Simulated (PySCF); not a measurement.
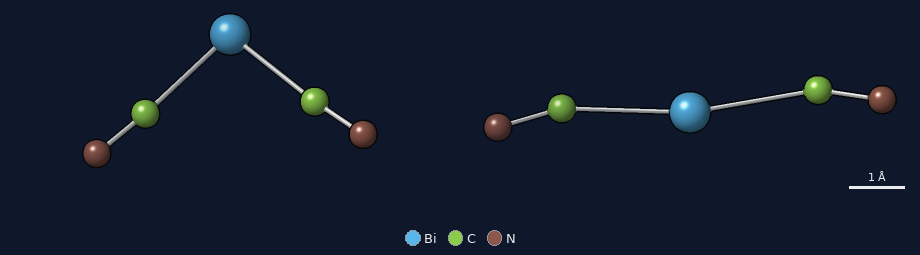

Two geometries of C$_{2}$BiN$_{2}$ (charge +1), drawn at one scale. One is the start of a relaxation, the other its converged end. Style: ball-and-stick. Shown at a tilt.

The calculation used RKS TPSS, Bi def2-SVP with ECP60, C def2-SVP, N def2-SVP; non-relativistic Hamiltonian with scalar-relativistic core potentials; density fitting (PySCF). Settings: symmetry kept (C2v).

### Which of the two is the end point?

The left one is the relaxed one. The start is a saddle point found before, displaced along its imaginary mode. After 21 geometry steps the energy has fallen by 228.0 kJ/mol. Largest force component: 3.8 eV/Å at the start, 0.014 eV/Å at the end. The atom that moves furthest after the best rigid fit is the Bi atom (1.62 Å). Largest moves by element: Bi 1.62 Å, N 1.27 Å, C 0.83 Å. Near-neighbour distances that change, for instance: Bi–C 2.403 → 2.195 Å, C–N 1.229 → 1.179 Å. Bond angles that change, for instance: C–Bi–C 167.0° → 91.9°, Bi–C–N 159.6° → 175.9°. Cost: 46 s on 2 threads of AMD EPYC 9R45 96-Core Processor (Zen 5), with other jobs on the host, peak memory 0.66 GiB.
